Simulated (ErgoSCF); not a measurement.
# BH3 (borane) at 6 levels

Aim: a comparison of 6 runs (HF/def2-SVP, HF/6-311+G**, B3LYP/6-31G*, BP86/cc-pVDZ, PBE0/def2-SVP, UBLYP/6-31++G**) of BH3 (borane). 

Program for the calculation: ErgoSCF 3.8.

3 further runs of the same task are left out: 1 that didn't finish, 2 set aside as unsound or not needed.

## (1) The molecule

BH3: 4 atoms, total charge 0, spin state singlet. SMILES: `B`. Geometry: relaxed at PBE0-D4/def2-TZVP.

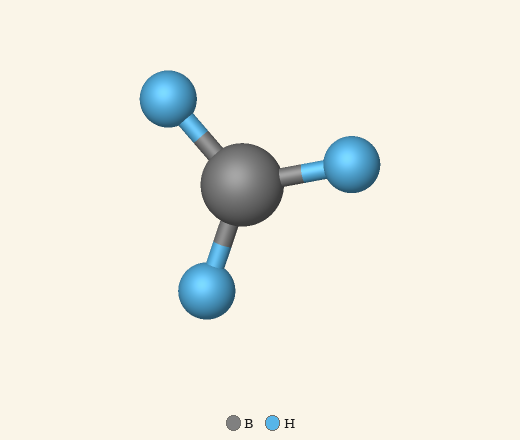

The structure, seen from a chosen angle (boron grey, hydrogen blue).

## (2) A single-point energy at HF/def2-SVP (run 1)

The input, mol.xyz:

```xyz
4
BH3
B      0.013900    -0.015100    -0.005100
H      0.982200     0.381700     0.568800
H     -0.276200    -1.171800     0.043000
H     -0.664400     0.744900    -0.626900
```

The input, run.inp:

```
# single point, BH3
set_nthreads(1)
molecule "mol.xyz"
spin_polarization = 0
tmpdir = "."
basis = "def2-SVP"
scf.max_number_of_iterations = 120
scf.use_diagonalization = 1
scf.output_mulliken_pop = 1
run "HF"
```

The basis set def2-SVP is read from a file made from the Basis Set Exchange's data (not shown).

The run is started by

```console
$ ergo run.inp
```

What it wrote:

```text
INMA ERGO version 3.8
INMA reading input from file run.inp
INMA  spin_polarization := 0
INMA  basis := def2-SVP
INMA Basis really set to def2-SVP
INMA  max_number_of_iterations := 120
INMA  use_diagonalization := 1
INMA  output_mulliken_pop := 1
INMA running HF
INMA Running HF
INSC SCF_general constructor, number of basis functions: 29
INSC Min internuclear distance:      2.25530 a.u.  =      1.19345 Angstrom
INSC Max internuclear distance:      3.90648 a.u.  =      2.06722 Angstrom
INSC Euclidean norm of overlap matrix =          4.20588750618  (acc 1.49e-08)
INSC Euclidean norm of invCholFactor after truncation =          7.57242988278
INSC Beginning of SCF cycle 1
INSC nuclearEnergy, energy_2el, energy = 7.418838, 11.791708, -4.768502
INSC Energy   1 =         -4.76850205441
INSC maxabs FDS-SDF is     1.67
INDE E_HOMO =         -0.71900149037
INDE E_LUMO =         -0.57097226264
INSC Beginning of SCF cycle 2
INSC nuclearEnergy, energy_2el, energy = 7.418838, 19.663545, -25.009867
INSC Energy   2 =        -25.00986735435
INSC maxabs FDS-SDF is    0.587
INSC using DIIS to get combined Fock matrix, number of iters used for DIIS:  2
INDE E_HOMO =         -0.27132818064
INDE E_LUMO =          0.16581001019
INSC Beginning of SCF cycle 3
INSC nuclearEnergy, energy_2el, energy = 7.418838, 15.359888, -26.354804
INSC Energy   3 =        -26.35480372510  ( diff     -1.344936370748435 )
INSC maxabs FDS-SDF is   0.0643
INSC using DIIS to get combined Fock matrix, number of iters used for DIIS:  3
INDE E_HOMO =         -0.50999684240
INDE E_LUMO =          0.06112054665
INSC Beginning of SCF cycle 4
INSC nuclearEnergy, energy_2el, energy = 7.418838, 15.184821, -26.369602
INSC Energy   4 =        -26.36960231987  ( diff     -0.014798594765601 )
INSC maxabs FDS-SDF is    0.012
INSC using DIIS to get combined Fock matrix, number of iters used for DIIS:  4
INDE E_HOMO =         -0.49702201345
INDE E_LUMO =          0.06895590664
INSC Beginning of SCF cycle 5
INSC nuclearEnergy, energy_2el, energy = 7.418838, 15.155310, -26.370433
INSC Energy   5 =        -26.37043299336  ( diff     -0.000830673493404 )
INSC maxabs FDS-SDF is  0.00082
INSC using DIIS to get combined Fock matrix, number of iters used for DIIS:  5
INDE E_HOMO =         -0.49811086082
INDE E_LUMO =          0.06845789004
INSC Beginning of SCF cycle 6
INSC nuclearEnergy, energy_2el, energy = 7.418838, 15.155637, -26.370444
INSC Energy   6 =        -26.37044443156  ( diff     -0.000011438199465 )
INSC maxabs FDS-SDF is 7.83e-05
INSC using DIIS to get combined Fock matrix, number of iters used for DIIS:  6
INDE E_HOMO =         -0.49809857758
INDE E_LUMO =          0.06842785764
INSC Beginning of SCF cycle 7
INSC nuclearEnergy, energy_2el, energy = 7.418838, 15.155491, -26.370445
INSC Energy   7 =        -26.37044456065  ( diff     -0.000000129089223 )
INSC maxabs FDS-SDF is 1.61e-05
INSC using DIIS to get combined Fock matrix, number of iters used for DIIS:  7
INDE E_HOMO =         -0.49810553444
INDE E_LUMO =          0.06841545749
INSC Beginning of SCF cycle 8
INSC nuclearEnergy, energy_2el, energy = 7.418838, 15.155545, -26.370445
INSC Energy   8 =        -26.37044456170  ( diff     -0.000000001048271 )
INSC maxabs FDS-SDF is 1.41e-06
INSC using DIIS to get combined Fock matrix, number of iters used for DIIS:  8
INDE E_HOMO =         -0.49810642078
INDE E_LUMO =          0.06841590275
INSC Beginning of SCF cycle 9
INSC nuclearEnergy, energy_2el, energy = 7.418838, 15.155552, -26.370445
INSC Energy   9 =        -26.37044456172  ( diff     -0.000000000020449 )
INSC maxabs FDS-SDF is 1.43e-07
RESC CONVERGED after   9 iterations.
RESC FINAL ENERGY:        -26.37044456172
TISC Main SCF loop took      0.51 usr cpu s       0.02 sys cpu s       0.53 wall s
INSC SCF: dipole_moment_x [atomic units] =       0.00003168
INSC SCF: dipole_moment_y [atomic units] =      -0.00001645
INSC SCF: dipole_moment_z [atomic units] =      -0.00007715
INSC Sum of Mulliken charges (electrons):       8.0000000
INSC Mulliken charge of atom 0 =       0.2435641
INSC Mulliken charge of atom 1 =      -0.0811893
INSC Mulliken charge of atom 2 =      -0.0811848
INSC Mulliken charge of atom 3 =      -0.0811900
INSC Sum of Mulliken atomic charges:       0.0000000
```

Wall time 0.93 s (1 thread of Arm Neoverse V1, shared host); peak memory 0.26 GiB.

## (3) A single-point energy at HF/6-311+G(d,p) (run 2)

The input, input.ego:

```
set_nthreads(1)
molecule_inline Angstrom
B      0.013900    -0.015100    -0.005100
H      0.982200     0.381700     0.568800
H     -0.276200    -1.171800     0.043000
H     -0.664400     0.744900    -0.626900
EOF
basis = "6-311+G**"
tmpdir = "."
scf.max_number_of_iterations = 120
scf.output_mulliken_pop = 1
scf.use_diagonalization = 1
run "HF"
```

The basis set 6-311+G** is read from a file made from the Basis Set Exchange's data (not shown).

The run is started by

```console
$ ergo input.ego
```

What it wrote:

```text
[...]
INSC SCF_general constructor, number of basis functions: 40
[...]
INSC Energy   1 =         -6.34621159367
[...]
INDE E_LUMO =          0.03729269402
[...]
INSC Energy  10 =        -26.39701027520  ( diff     -0.000000000000227 )
[...]
RESC CONVERGED after  10 iterations.
RESC FINAL ENERGY:        -26.39701027520
[...]
INSC SCF: dipole_moment_x [atomic units] =       0.00002937
INSC SCF: dipole_moment_y [atomic units] =      -0.00001600
INSC SCF: dipole_moment_z [atomic units] =      -0.00007390
[...]
```

Wall time 1.5 s (1 thread of Arm Neoverse V1, shared host); peak memory 0.26 GiB.

Runs 3 to 5 aren't shown in full; the table further down has their settings and results.

## (4) The energy at UBLYP/6-31++G(d,p) (spherical functions) (run 6)

The input, run.inp:

```
set_nthreads(1)
scf.output_mulliken_pop = 1
scf.force_unrestricted = 1
XC.type = "Turbo"
tmpdir = "."
scf.max_number_of_iterations = 80
spin_polarization = 0
basis = "6-31++Gss"
charge = 0
scf.starting_guess_disturbance = 0.02
molecule_inline
B  0.02626719 -0.02853486 -0.00963760
H  1.85608900 0.72130846 1.07487622
H  -0.52194236 -2.21438107 0.08125822
H  -1.25553404 1.40765699 -1.18466931
EOF
run "BLYP"
```

The run is started by

```console
$ ergo < run.inp
```

What it wrote:

```text
[...]
INDF Weighted mixed functional:
[...]
INSC Energy   1 =         -4.95748095049
[...]
INDE PURIFICATION CONVERGED after 34 iterations
[...]
INDE PURIFICATION CONVERGED after 34 iterations
[...]
INDE PURIFICATION CONVERGED after 29 iterations
[...]
INDE E(LUMO) - E(HOMO) <=          0.20789788441 =          5.65718965936 eV
[...]
INSC Energy  11 =        -26.58324985602  ( diff     -0.000000000006963 )
[...]
RESC CONVERGED after  11 iterations.
RESC FINAL ENERGY:        -26.58324985602
RESC FINAL <S2> =         -0.00000000000
[...]
INSC SCF: dipole_moment_x [atomic units] =       0.00002660
INSC SCF: dipole_moment_y [atomic units] =      -0.00000923
INSC SCF: dipole_moment_z [atomic units] =      -0.00006563
[...]
```

It took 1.8 s on 1 thread of Arm Neoverse V1, shared host; peak memory 0.26 GiB.

## (5) All runs side by side

| run | level | integration grid | radint | energy (Eh) | dipole moment (D) | wall time |
| --- | --- | --- | --- | --- | --- | --- |
| 1 | HF/def2-SVP | – | – | -26.370445 | 0.00 | 0.93 s |
| 2 | HF/6-311+G** | – | – | -26.397010 | 0.00 | 1.5 s |
| 3 | B3LYP/6-31G* (spherical functions) | Turbo | 1e-11 | -26.612408 | 0.00 | 1.2 s |
| 4 | BP86/cc-pVDZ | Turbo | 1e-11 | -26.593057 | 0.00 | 1.7 s |
| 5 | PBE0/def2-SVP | Turbo | 1e-11 | -26.534978 | 0.00 | 1.5 s |
| 6 | UBLYP/6-31++G** (spherical functions) | Turbo | – | -26.583250 | 0.00 | 1.8 s |

## (6) Outcome

| quantity | value |
| --- | --- |
| run 6: total energy | -26.58325 Eh |
| run 6: dipole moment | 0.00 D |

What this shows: Totals of different functionals can't be ranked against each other. All runs together took 8.6 s, the longest 1.8 s.
